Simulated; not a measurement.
## Geometry relaxation, with input and output: CH$_{6}$O$_{2}$Si (part 2 of 2)

Continued. System: CH$_{6}$O$_{2}$Si, SMILES C=O.[SiH3]O. Method: RKS PBE-D4/def2-SVP.

Trajectory as extended XYZ, continued:
```
10
Properties=species:S:1:pos:R:3:forces:R:3 step=7 energy=-13089.79542
C     0.2074   -0.0602   -2.2998    0.1803  -0.4701  -0.1410
O    -0.1157    1.0366   -1.9095    0.0012   0.0822   0.0149
H     0.3589   -0.9371   -1.5909   -0.0574   0.1670  -0.1249
H     0.4012   -0.3094   -3.3941   -0.1098   0.2031   0.1885
Si   -0.0636    0.2246    1.1708    0.0035  -0.1732   0.3035
O     0.0859   -0.7445    2.5646    0.0092   0.2228  -0.3688
H    -0.1280    1.6962    1.5132   -0.0306  -0.0849  -0.0258
H     1.1858   -0.0537    0.3837   -0.0702  -0.0132   0.1237
H    -1.2854   -0.1479    0.3578    0.0825  -0.0016   0.1205
H    -0.6463   -0.7046    3.2042   -0.0088   0.0679  -0.0907
10
Properties=species:S:1:pos:R:3:forces:R:3 step=8 energy=-13089.79722
C     0.2070   -0.0623   -2.3280   -0.1934   0.2060   0.0823
O    -0.1693    1.0340   -1.9582    0.2578  -0.4917  -0.1478
H     0.3614   -0.9210   -1.6024    0.0072   0.1219  -0.1225
H     0.4153   -0.3118   -3.4164   -0.0446   0.1432   0.1560
Si   -0.0508    0.2199    1.1928   -0.0612   0.0256   0.0692
O     0.0709   -0.7399    2.5767    0.0497  -0.0017  -0.0462
H    -0.1161    1.6905    1.5289   -0.0143  -0.0378  -0.0184
H     1.2074   -0.0644    0.4265   -0.0389  -0.0082   0.0572
H    -1.2626   -0.1386    0.3659    0.0417  -0.0282   0.0694
H    -0.6631   -0.7062    3.2141   -0.0040   0.0710  -0.0993
10
Properties=species:S:1:pos:R:3:forces:R:3 step=9 energy=-13089.83169
C     0.2185   -0.0595   -2.3468   -0.0271   0.0619   0.1380
O    -0.0703    0.9849   -1.7996    0.0948  -0.2457  -0.1287
H     0.3799   -1.0230   -1.7734   -0.0212   0.1029   0.0043
H     0.3508   -0.1503   -3.4649   -0.0379   0.1019   0.0069
Si   -0.0577    0.2034    1.1927    0.0064  -0.1089   0.1139
O     0.0886   -0.6681    2.6371   -0.0439   0.0910  -0.0643
H    -0.1561    1.6869    1.4365   -0.0040   0.0106  -0.0228
H     1.2079   -0.1247    0.4663   -0.0033  -0.0015  -0.0447
H    -1.2777   -0.2438    0.4269    0.0275  -0.0164  -0.0073
H    -0.6840   -0.6057    3.2250    0.0089   0.0041   0.0046
10
Properties=species:S:1:pos:R:3:forces:R:3 step=10 energy=-13089.84810
C     0.2377   -0.0248   -2.3454    0.0072   0.0362   0.0072
O     0.0025    0.9709   -1.6980   -0.0388   0.0387   0.0379
H     0.4860   -1.0105   -1.8583    0.0039  -0.0673   0.0058
H     0.2239   -0.0233   -3.4726    0.0063   0.0005  -0.0382
Si   -0.0634    0.1375    1.1789   -0.0368   0.0973   0.0700
O     0.0689   -0.5858    2.7010    0.0130  -0.0262  -0.0462
H    -0.1648    1.6383    1.3061    0.0033  -0.0485  -0.0498
H     1.1888   -0.2583    0.4643    0.0429  -0.0346   0.0325
H    -1.2754   -0.3790    0.4454   -0.0077  -0.0129  -0.0103
H    -0.7042   -0.4650    3.2786    0.0068   0.0167  -0.0089
10
Properties=species:S:1:pos:R:3:forces:R:3 step=11 energy=-13089.84956
C     0.2369   -0.0232   -2.3429    0.0108  -0.0217  -0.0004
O    -0.0035    0.9628   -1.6840   -0.0481   0.1015   0.0607
H     0.4850   -1.0141   -1.8672    0.0112  -0.0781   0.0093
H     0.2269   -0.0088   -3.4692    0.0066   0.0092  -0.0601
Si   -0.0627    0.1362    1.1758   -0.0355   0.0640   0.0656
O     0.0686   -0.5815    2.7006    0.0130  -0.0166  -0.0338
H    -0.1640    1.6368    1.2930    0.0045  -0.0340  -0.0411
H     1.1914   -0.2670    0.4687    0.0408  -0.0292   0.0203
H    -1.2752   -0.3855    0.4467   -0.0065  -0.0109  -0.0148
H    -0.7033   -0.4555    3.2785    0.0032   0.0158  -0.0057
10
Properties=species:S:1:pos:R:3:forces:R:3 step=12 energy=-13089.80903 accepted=F
C     0.1727   -0.0011   -2.3430    0.8945   0.7015   0.2726
O    -0.0818    0.8988   -1.5582   -0.1393  -0.6585  -0.5301
H     0.5581   -1.0117   -1.9893   -0.4045   0.1164  -0.1155
H     0.2248    0.1860   -3.4671   -0.3215  -0.1722   0.3314
Si   -0.0397    0.0746    1.1621   -0.0491   0.1018   0.0669
O     0.0363   -0.4929    2.7538   -0.0795   0.0326   0.0932
H    -0.1333    1.5853    1.1155    0.0463  -0.1523   0.0480
H     1.2365   -0.4360    0.5540   -0.0613   0.0612  -0.0071
H    -1.2365   -0.5133    0.4593   -0.0165  -0.0245  -0.0111
H    -0.7371   -0.2895    3.3130    0.1311  -0.0061  -0.1482
10
Properties=species:S:1:pos:R:3:forces:R:3 step=13 energy=-13089.85437
C     0.2279   -0.0083   -2.3368   -0.0104   0.0049  -0.0060
O    -0.0521    0.9472   -1.6466    0.0149  -0.0230   0.0026
H     0.4539   -1.0245   -1.8987    0.0010   0.0128   0.0031
H     0.2788    0.0600   -3.4620   -0.0023   0.0104   0.0008
Si   -0.0595    0.1154    1.1695   -0.0029  -0.0364  -0.0322
O     0.0666   -0.5635    2.7116    0.0002   0.0215   0.0147
H    -0.1616    1.6166    1.2315    0.0053  -0.0020   0.0056
H     1.2029   -0.3193    0.4899   -0.0009   0.0090   0.0033
H    -1.2646   -0.4360    0.4485   -0.0029   0.0004  -0.0013
H    -0.6925   -0.3875    3.2933   -0.0020   0.0025   0.0093
10
Properties=species:S:1:pos:R:3:forces:R:3 step=14 energy=-13089.85275 accepted=F
C     0.2383    0.0071   -2.3445   -0.1620   0.2514   0.0377
O    -0.0457    0.9221   -1.5965    0.1012  -0.2657  -0.1981
H     0.5232   -1.0177   -1.9604    0.0083   0.0657  -0.0519
H     0.2147    0.1329   -3.4723    0.0511  -0.0578   0.1966
Si   -0.0584    0.0827    1.1673   -0.0383   0.0903   0.0905
O     0.0507   -0.5182    2.7469   -0.0383   0.0151  -0.0380
H    -0.1523    1.5914    1.1691    0.0125  -0.1034   0.0051
H     1.2025   -0.3905    0.5084   -0.0062   0.0023   0.0367
H    -1.2621   -0.4932    0.4620    0.0011  -0.0001   0.0078
H    -0.7110   -0.3164    3.3200    0.0706   0.0022  -0.0865
10
Properties=species:S:1:pos:R:3:forces:R:3 step=15 energy=-13089.85544
C     0.2291   -0.0025   -2.3420    0.0262   0.0874   0.0329
O    -0.0444    0.9303   -1.6167    0.0122  -0.1086  -0.0841
H     0.4780   -1.0282   -1.9373   -0.0247   0.0361  -0.0216
H     0.2598    0.1032   -3.4672   -0.0156  -0.0105   0.0668
Si   -0.0624    0.1008    1.1683    0.0088  -0.0172   0.0055
O     0.0618   -0.5422    2.7272   -0.0205   0.0223   0.0062
H    -0.1613    1.6039    1.2007    0.0005  -0.0201   0.0063
H     1.2014   -0.3503    0.5006   -0.0108   0.0042   0.0081
H    -1.2676   -0.4660    0.4584    0.0031   0.0050   0.0003
H    -0.6945   -0.3489    3.3082    0.0208   0.0012  -0.0204
10
Properties=species:S:1:pos:R:3:forces:R:3 step=16 energy=-13089.85566
C     0.2322    0.0017   -2.3462   -0.0614   0.0799   0.0274
O    -0.0542    0.9267   -1.6158    0.0431  -0.0954  -0.0751
H     0.4911   -1.0227   -1.9463    0.0074   0.0249  -0.0232
H     0.2491    0.1114   -3.4713    0.0144  -0.0102   0.0679
Si   -0.0593    0.0944    1.1697   -0.0171   0.0175   0.0318
O     0.0574   -0.5344    2.7349   -0.0057   0.0040  -0.0005
H    -0.1551    1.5982    1.1930    0.0046  -0.0238   0.0004
H     1.2054   -0.3640    0.5099   -0.0043   0.0006  -0.0032
H    -1.2649   -0.4723    0.4612    0.0039  -0.0036  -0.0036
H    -0.7017   -0.3389    3.3111    0.0152   0.0062  -0.0218
10
Properties=species:S:1:pos:R:3:forces:R:3 step=17 energy=-13089.85592
C     0.2333    0.0018   -2.3534   -0.0464   0.0612   0.0289
O    -0.0550    0.9213   -1.6177    0.0308  -0.0659  -0.0573
H     0.4945   -1.0242   -1.9600    0.0071   0.0144  -0.0191
H     0.2517    0.1183   -3.4773    0.0109  -0.0084   0.0500
Si   -0.0611    0.0931    1.1748   -0.0108   0.0114   0.0109
O     0.0572   -0.5324    2.7408   -0.0012  -0.0003   0.0012
H    -0.1556    1.5967    1.1951    0.0033  -0.0178  -0.0006
H     1.2019   -0.3674    0.5133   -0.0022   0.0012  -0.0011
H    -1.2667   -0.4741    0.4668    0.0008  -0.0025   0.0002
H    -0.7001   -0.3330    3.3176    0.0076   0.0067  -0.0132
10
Properties=species:S:1:pos:R:3:forces:R:3 step=18 energy=-13089.85630
C     0.2356    0.0048   -2.3535    0.0003   0.0015   0.0017
O    -0.0632    0.9156   -1.6128   -0.0007  -0.0016  -0.0008
H     0.5084   -1.0208   -1.9684    0.0013  -0.0002  -0.0015
H     0.2587    0.1292   -3.4748    0.0004   0.0011   0.0006
Si   -0.0666    0.0871    1.1738   -0.0029  -0.0041   0.0010
O     0.0585   -0.5313    2.7419    0.0038  -0.0008  -0.0028
H    -0.1552    1.5900    1.1890    0.0004   0.0004   0.0006
H     1.1909   -0.3812    0.5075    0.0010  -0.0006  -0.0017
H    -1.2772   -0.4795    0.4739   -0.0006  -0.0001   0.0008
H    -0.6898   -0.3138    3.3235   -0.0028   0.0044   0.0021
```

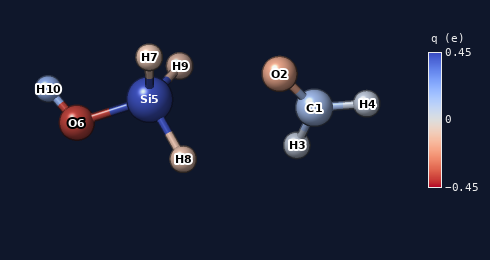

*Mulliken charges, as the colour of each atom (ball-and-stick view, seen at a tilt; atoms are numbered from 1 in the order of the input; Mulliken charges depend strongly on the basis).*

By element: C +0.14, O −0.37 to −0.17, H −0.11 to +0.18 and Si +0.43 e.

The run was set up as follows.

Input file:
```yaml
crystal:
  periodic: [false, false, false]
  atoms:
    - {symbol: C, position_ang: [0.180400, -0.073500, -2.639100]}
    - {symbol: O, position_ang: [-0.278000, 1.018300, -2.498100]}
    - {symbol: H, position_ang: [0.290100, -0.786200, -1.806100]}
    - {symbol: H, position_ang: [0.519100, -0.455200, -3.618400]}
    - {symbol: Si, position_ang: [-0.021500, 0.264800, 1.400400]}
    - {symbol: O, position_ang: [0.027100, -0.739700, 2.677800]}
    - {symbol: H, position_ang: [-0.113800, 1.653400, 1.847300]}
    - {symbol: H, position_ang: [1.250700, -0.042900, 0.763400]}
    - {symbol: H, position_ang: [-1.173100, -0.060300, 0.556700]}
    - {symbol: H, position_ang: [-0.681000, -0.778600, 3.316100]}
basis:
  gaussian: {orbitals: def2-SVP}
hamiltonian: {xc: pbe, dispersion: d4}
relax: {f_tol: 0.03, max_steps: 250}
```

Run as:
```bash
dft run in.yaml --threads 4 --pin off --events-out ev --progress --plain --max-ram 9574MiB
```

Key numbers:

| quantity | value |
| --- | --- |
| outcome | converged |
| total energy | −13089.8563 eV |
| mean-field energy | −13089.7162 eV |
| dispersion energy | −0.1402 eV |
| SCF solution under orbital rotations | stable |
| largest force (length of the vector) at the end | 0.006 eV/Å |
| dipole moment | 1.94 D |
| hardware | 4 threads of Arm Neoverse V2, 23 GiB of memory available, shared host |
| wall time | 16 s (CPU time 53 s) |
| peak memory | 0.12 GiB |
